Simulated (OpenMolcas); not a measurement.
# C7H9N (benzylamine), step by step

Aim: the energy (singlet C7H9N, HF/6-31G*), then the energy (singlet C7H9N, CASSCF(10,10)/6-31G*), then a single-point energy (singlet C7H9N, CASPT2(10,10)/6-31G*), then a single-point energy (triplet C7H9N, CASPT2(10,10)/6-31G*) of C7H9N. 

The results are computed with OpenMolcas 26.06.

### 1 The system as given

C7H9N has 17 atoms, charge 0, and is taken as a singlet. As SMILES, `NCc1ccccc1`. The shape is that of a GFN2-xTB optimisation. This is one conformer, not always the lowest.

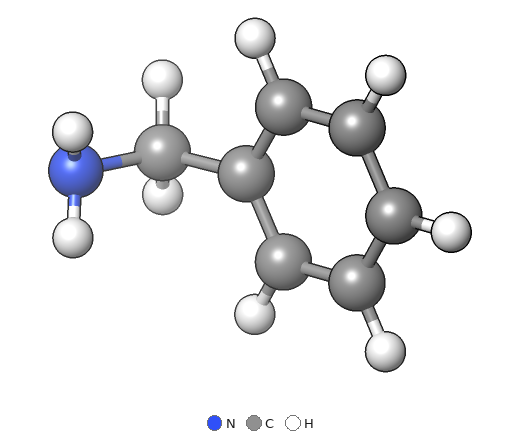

The structure, seen from a chosen angle (nitrogen blue, carbon grey, hydrogen white).

### 2 A single-point energy at HF/6-31G(d) (RICD fitting, Cartesian functions) (run 1)

geom.xyz

```xyz
17

N      2.638470     0.084130     0.557720
C      1.676630    -0.954130     0.200930
C      0.280360    -0.418590    -0.005830
C     -0.116480     0.054360    -1.250880
C     -1.368760     0.615900    -1.424650
C     -2.240100     0.715580    -0.353330
C     -1.853160     0.249800     0.891840
C     -0.600280    -0.311070     1.063800
H      2.344570     0.547550     1.411900
H      2.671860     0.788710    -0.172710
H      2.037320    -1.432820    -0.713630
H      1.682830    -1.695230     1.004910
H      0.561310    -0.023750    -2.090050
H     -1.666190     0.976000    -2.399010
H     -3.218020     1.153530    -0.489400
H     -2.529630     0.324420     1.731000
H     -0.300730    -0.674390     2.037390
```

step1.inp

```
&GATEWAY
Coord=geom.xyz
Basis=6-31G*
Group=NoSym
RICD
&SEWARD
&SCF
PrOrbitals=0
```

Launch:

```
$ export MOLCAS_MEM=1860
$ pymolcas step1.inp > step1.log
```

Output (excerpt; [...] marks lines left out):

```text
--- Start Module: gateway ---
[...]
--- Stop Module: gateway /rc=_RC_ALL_IS_WELL_ ---
--- Start Module: seward ---
[...]
      Basis functions          138
--- Stop Module: seward /rc=_RC_ALL_IS_WELL_ ---
[...]
--- Start Module: scf ---
[...]
       Convergence after  12 Iterations
[...]
::    Total SCF energy                               -324.7567549876
[...]
      Total spin, S                                     0.0000000000
[...]
      Total electronic charge=   58.000000
      Total            charge=   -0.000000
[...]
      Dipole Moment (debye):
      Origin of the operator (angstrom)=   -0.1132    0.0053   -0.0225
                   X= -1.3305E+00               Y=  7.0865E-01               Z= -1.6699E-01           Total=  1.5167E+00
      Quadrupole Moment (debye*angstrom):
[...]
--- Stop Module: scf /rc=_RC_ALL_IS_WELL_ ---
[...]
```

Wall time 7.8 s (1 thread of Arm Neoverse V2, shared host); peak memory 0.084 GiB.

### 3 The energy at CASSCF(10,10)/6-31G(d) (RICD fitting, Cartesian functions) (run 2)

geom.xyz is that of step 2.

step2.inp

```
&gateway
  coord = geom.xyz
  basis = 6-31G*
  group = NoSym
  ricd

&seward

&rasscf
  fileorb = $CurrDir/step1.ScfOrb
  spin = 1
  nactel = 10 0 0
  inactive = 24
  ras2 = 10
  orblisting = Nothing
```

Launch:

```
$ export MOLCAS_MEM=1860
$ pymolcas step2.inp > step2.log
```

Output (excerpt; [...] marks lines left out):

```text
--- Start Module: gateway ---
[...]
--- Stop Module: gateway /rc=_RC_ALL_IS_WELL_ ---
--- Start Module: seward ---
[...]
      Basis functions          138
--- Stop Module: seward /rc=_RC_ALL_IS_WELL_ ---
[...]
--- Start Module: rasscf ---
[...]
      Number of active orbitals                 10
[...]
      Spin quantum number                      0.0
[...]
      Active orbitals                           10
[...]
      Number of CSFs                         19404
[...]
      Number of root(s) required                 1
[...]
 ###    WARNING: Large orbital rotation.                                     ###
 ###############################################################################
      Molecular orbital  32 of symmetry 1 MO space 2  weight is    0.378181
[...]
      Convergence after 18 iterations
[...]
      printout of CI-coefficients larger than  0.05 for root  1
      energy=    -324.879291
      conf/sym  1111111111     Coeff  Weight
             1  2222200000   0.93729 0.87851
            29  2222002000  -0.12890 0.01661
            43  222udud000   0.09975 0.00995
            91  u222d0ud00   0.09711 0.00943
           102  2220220000  -0.14215 0.02021
           150  u22d2u0d00  -0.09978 0.00996
[...]
      Natural orbitals and occupation numbers for root  1
      sym 1:   1.962023   1.980068   1.984887   1.908407   1.910878   0.093969   0.089475   0.035395   0.019134   0.015763
      ************************************************************************************************************************
      *                                                    Final results                                                     *
[...]
::    RASSCF root number  1 Total energy:   -324.87929141
[...]
      Total electronic charge=   58.000000
      Total            charge=   -0.000000
[...]
      Dipole Moment (debye):
      Origin of the operator (angstrom)=   -0.1132    0.0053   -0.0225
                   X= -1.3704E+00               Y=  7.0484E-01               Z= -1.7576E-01           Total=  1.5511E+00
      Quadrupole Moment (debye*angstrom):
[...]
--- Stop Module: rasscf /rc=_RC_ALL_IS_WELL_ ---
[...]
```

It took 20 s on 1 thread of Arm Neoverse V2, shared host; peak memory 0.084 GiB.

Run 3 isn't shown in full; the table further down has it.

### 4 The triplet: a single-point energy at CASPT2(10,10)/6-31G(d) (RICD fitting, Cartesian functions, ipea shift 0.25 Eh, pt2 variant SS) (run 4)

step4.input

```
&GATEWAY
 COORD
 17
 angstrom
 N        2.638470       0.084130       0.557720
 C        1.676630      -0.954130       0.200930
 C        0.280360      -0.418590      -0.005830
 C       -0.116480       0.054360      -1.250880
 C       -1.368760       0.615900      -1.424650
 C       -2.240100       0.715580      -0.353330
 C       -1.853160       0.249800       0.891840
 C       -0.600280      -0.311070       1.063800
 H        2.344570       0.547550       1.411900
 H        2.671860       0.788710      -0.172710
 H        2.037320      -1.432820      -0.713630
 H        1.682830      -1.695230       1.004910
 H        0.561310      -0.023750      -2.090050
 H       -1.666190       0.976000      -2.399010
 H       -3.218020       1.153530      -0.489400
 H       -2.529630       0.324420       1.731000
 H       -0.300730      -0.674390       2.037390
 BASIS=6-31G*
 GROUP=NoSym
 RICD

&SEWARD

&RASSCF
 FILEORB=$CurrDir/step2.RasOrb
 SPIN=3
 NACTEL=10 0 0
 INACTIVE=24
 RAS2=10
 ORBLISTING=Nothing

&CASPT2
 IMAGINARY=0.2
```

Launch:

```
$ export MOLCAS_MEM=1860
$ pymolcas step4.input > step4.log
```

Output (excerpt; [...] marks lines left out):

```text
--- Start Module: gateway ---
[...]
--- Stop Module: gateway /rc=_RC_ALL_IS_WELL_ ---
[...]
      Basis functions          138
[...]
--- Start Module: rasscf ---
[...]
      Number of active orbitals                 10
[...]
      Spin quantum number                      1.0
[...]
      Active orbitals                           10
[...]
      Number of CSFs                         29700
[...]
      Number of root(s) required                 1
[...]
      Convergence after 11 iterations
[...]
      printout of CI-coefficients larger than  0.05 for root  1
      energy=    -324.727397
      conf/sym  1111111111     Coeff  Weight
             2  2222u0u000  -0.57732 0.33330
             6  222u2u0000   0.72657 0.52791
            23  u222200u00   0.18242 0.03328
            37  222udu0u00  -0.08147 0.00664
           328  u22u2ud000  -0.06415 0.00412
           427  222u0u2000   0.12034 0.01448
[...]
      Natural orbitals and occupation numbers for root  1
      sym 1:   1.913988   1.981469   1.985247   1.365164   1.565979   0.635759   0.434066   0.085059   0.018295   0.014973
      ************************************************************************************************************************
      *                                                    Final results                                                     *
[...]
::    RASSCF root number  1 Total energy:   -324.72739696
[...]
      Total electronic charge=   58.000000
      Total            charge=   -0.000000
[...]
      Dipole Moment (debye):
      Origin of the operator (angstrom)=   -0.1132    0.0053   -0.0225
                   X= -1.4397E+00               Y=  7.2253E-01               Z= -1.8744E-01           Total=  1.6217E+00
      Quadrupole Moment (debye*angstrom):
[...]
--- Stop Module: rasscf /rc=_RC_ALL_IS_WELL_ ---
[...]
--- Start Module: caspt2 ---
[...]
      E2 (Variational):          -0.9186721848
      Total energy:            -325.6460691494
[...]
      Reference weight:           0.77219
[...]
::    CASPT2 Root  1     Total energy:   -325.64606915
[...]
--- Stop Module: caspt2 /rc=_RC_ALL_IS_WELL_ ---
[...]
```

Wall time 39 s (1 thread of Arm Neoverse V2, shared host); peak memory 0.15 GiB.

### 5 The series

```
run                                                                                         level      active rule  inactive  partner  energy (Eh)  dipole moment (D) of the reference  wall time
  1                                                 HF/6-31G* (RICD fitting, Cartesian functions)                –         –     base  -324.756755                                1.52      7.8 s
  2                                      CASSCF(10,10)/6-31G* (RICD fitting, Cartesian functions)  frontier window        24     base  -324.879291                                1.55       20 s
  3  CASPT2(10,10)/6-31G* (RICD fitting, Cartesian functions, ipea shift 0.25 Eh, pt2 variant SS)  frontier window        24     base  -325.803641                                1.55       34 s
  4  CASPT2(10,10)/6-31G* (RICD fitting, Cartesian functions, ipea shift 0.25 Eh, pt2 variant SS)  frontier window        24  triplet  -325.646069                                1.62       39 s
```

### 6 What came out

| quantity | value |
| --- | --- |
| triplet: total energy | -325.64607 Eh |
| triplet: dipole moment (CASSCF density) | 1.62 D |
| vertical energy of the triplet above the singlet | 4.288 eV |

At this shape the triplet lies 4.29 eV (414 kJ/mol) above the singlet. Below the HF energy at the same shape and in the same basis (6-31G*): CASSCF(10,10) -122.5 mEh; CASPT2(10,10) -1046.9 mEh. Active-space methods hold only the correlation inside their space unless a perturbation or CI step follows. All runs together took 1.7 min, the longest 39 s.
